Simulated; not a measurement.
System: BeS (honeycomb bilayer).

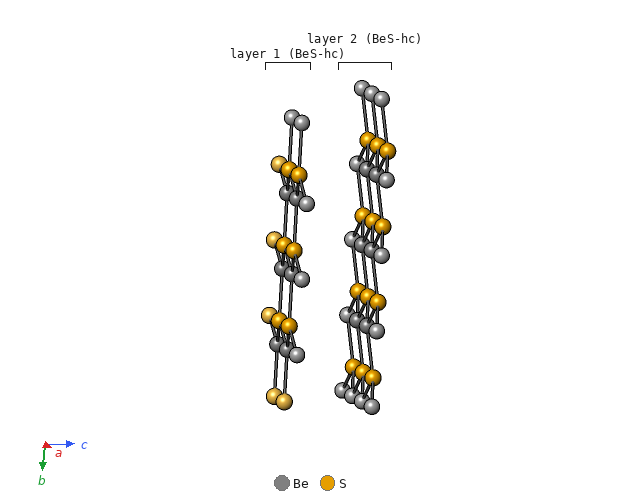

The structure (beryllium grey, sulfur orange). 2×3×1 cells are drawn. Some periodic images of atoms are drawn too.

The cell holds 4 atoms: 2 Be and 2 S. Its edges and angles: a = 3.428 Å, b = 3.428 Å, c = 29.600 Å, α = 90.0°, β = 90.0°, γ = 120.0°. Regions: layer 1 (BeS-hc), 2 atoms (1 Be and 1 S); layer 2 (BeS-hc), 2 atoms (1 Be and 1 S). Vacuum lies along c.

```xyz
4
Lattice="3.4280 0.0000 0.0000 -1.7140 2.9687 0.0000 0.0000 0.0000 29.6000" Properties=species:S:1:pos:R:3
Be    0.0000    1.9791   13.3158
S     1.7140    0.9896   13.2035
Be    1.7140    0.9896   16.1696
S     0.0000    0.0000   16.3965
```

The structure was relaxed with PBEsol-D3(BJ). The runs that relaxed it are not among those shown. PAW set soft_2, made with PBE.

Gaps computed with an electronic-structure code without a self-energy: PBEsol 3.50 eV, PBEsol+SOC 3.50 eV and HSE06 4.66 eV.

Q: What gap should G0W0 on PBEsol give (6×6×1 mesh, 444 empty bands, screening to 75 eV, default PAW files)?

About 5.61 eV: on its mesh the run moves the gap from 3.50 eV by +2.11 eV. Among the scalar-relativistic levels given, HSE06 is nearest (−0.95 eV). Bands and cutoff are finite, so the gap is not at the basis limit. The miss can reach some tenths of an eV and take either sign; the mesh is an error of its own. The mesh in the plane is coarse for a sheet; gap and any exciton binding can still move on denser ones.

Measured cost of this study's runs, whether or not they are used above (BeS, 4 atoms, k-mesh 6×6×1, cutoff 420 eV), all on 4 threads of Arm Neoverse V1, shared host:

| run | level | empty bands | screening cutoff | frequencies | wall time |
| --- | --- | --- | --- | --- | --- |
| SCF and bands | PBEsol | – | – | – | 2.6 s |
| G0W0 | PBEsol | 444 | 75 eV | contour deformation | 2.8 min |
| SCF and bands | HSE06 | – | – | – | 33 s |
| SCF and bands | PBEsol, spin-orbit | – | – | – | 7.6 s |

[Paths, hosts, dates, memory and timing lines, banners, echoed tables and standing remarks are left out of the program output.]

[Logs are printed without paths, hosts, clocks, repeated set-up lines and the standing remarks that a program may print on its own settings, such as how far it seeks lower states.]

[Runs of the session that timed out or met a known fault of the program may be left out.]

[Cells called generated may have been cut or substituted from an entry of the Crystallography Open Database or the Materials Project.]

[Hosts, paths, dates, database ids (printed as entryN), source tags and the programs' standing remarks are cut or masked in the printed files.]
